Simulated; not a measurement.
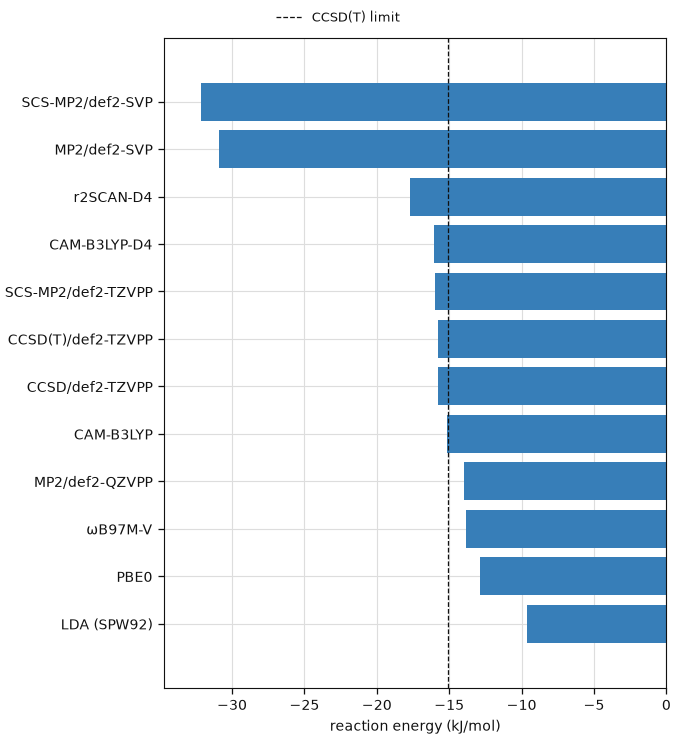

Electronic reaction energy of ZnN₂H₄ ([NH2][Zn][NH2]) + CH₄O (CO) → CH₅NOZn (C[O][Zn][NH2]) + NH₃ (N) (SMILES in brackets) at several levels (functionals in def2-TZVPP unless a basis is named), isolated molecules at PBE0-D4 triple-zeta geometries, minima by their frequencies, no zero-point or thermal terms. The line is frozen-core CCSD(T) at the basis limit (MP2 extrapolated from triple and quadruple zeta, plus CCSD(T) less MP2 in a smaller set). Choice of cores on heavy atoms: Zn/Cu 3s3p. No dispersion term is added to CAM-B3LYP and PBE0. The distance of SCS-MP2/def2-SVP, MP2/def2-SVP, SCS-MP2/def2-TZVPP, CCSD(T)/def2-TZVPP, CCSD/def2-TZVPP and MP2/def2-QZVPP to the limit includes basis error.

What do zero-point energy and temperature add?

Zero-point change −1.1 kJ/mol; at 298.15 K and 1 bar the CCSD(T) limit plus thermal terms gives an enthalpy of reaction of −14.4 and a free energy of −14.5 kJ/mol (harmonic PBE0-D4 modes, ideal gas).

What range do the values span, the line included?

From −32.1 kJ/mol (SCS-MP2/def2-SVP) to −9.6 kJ/mol (LDA (SPW92)).

Note: no scalar relativity up to krypton; one conformer of each flexible molecule.
